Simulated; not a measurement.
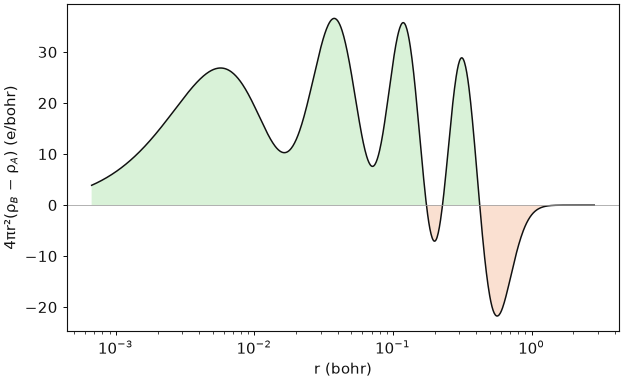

Two nuclei with the same 55 electrons, [Kr] 4d10 4f9, were computed: At³⁰⁺; Re²⁰⁺. Theory: scalar-relativistic Kohn-Sham, PBE, spin-unpolarised, spherical densities, finite nucleus (computed with the in-house radial solver).

The plot shows the radial density of run B less that of run A; on the logarithmic r axis, areas aren't charges.

Which run is A and which is B? Where does the charge move?

A is Re²⁰⁺; B is At³⁰⁺. B holds 7.2 electrons more than A where the difference is positive (most at r = 0.038 bohr) and 7.2 electrons fewer where it is negative (most at r = 0.56 bohr), with no net change. The larger nuclear charge draws every shell in.

Of two timed runs behind this, the shorter took 0.15 s of wall time and the longer 0.16 s, on one thread of Arm Neoverse N1. The hosts were shared with other jobs.
